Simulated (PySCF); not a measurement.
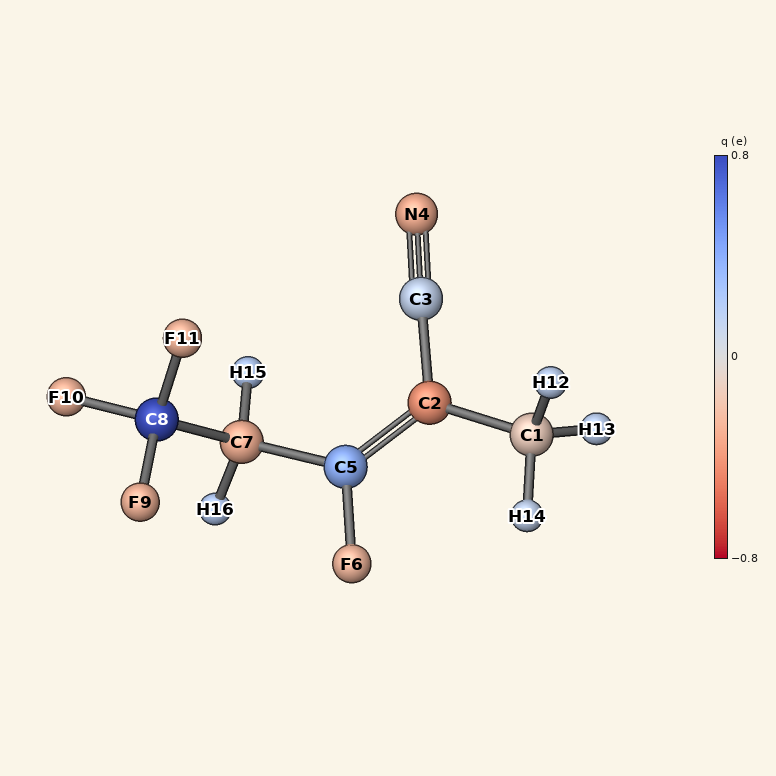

Atoms are coloured by their Mulliken charges. The computed structure is the end point of a PBE0-D3(BJ)/def2-SVP optimisation. No frequency run is at hand to confirm it as a minimum. Level of theory: PBE0/pcSseg-1 in chloroform (IEF-PCM) (PySCF 2.14.0).

Give the Mulliken charges atom by atom.

| atom | value (e) |
| --- | --- |
| C1 | −0.13 |
| C2 | −0.41 |
| C3 | 0.13 |
| N4 | −0.30 |
| C5 | 0.38 |
| F6 | −0.25 |
| C7 | −0.28 |
| C8 | 0.79 |
| F9 | −0.26 |
| F10 | −0.26 |
| F11 | −0.26 |
| H12 | 0.16 |
| H13 | 0.16 |
| H14 | 0.14 |
| H15 | 0.20 |
| H16 | 0.20 |

Mulliken values depend strongly on the basis set and can even reverse the polarity of a bond.

The PBE0/pcSseg-1 NMR shielding run behind this (16 atoms in its input) took 52 s of wall time on one thread of Intel Xeon Platinum 8259CL, with a peak memory of 1.1 GiB. The host was shared with other jobs, which can slow a run.
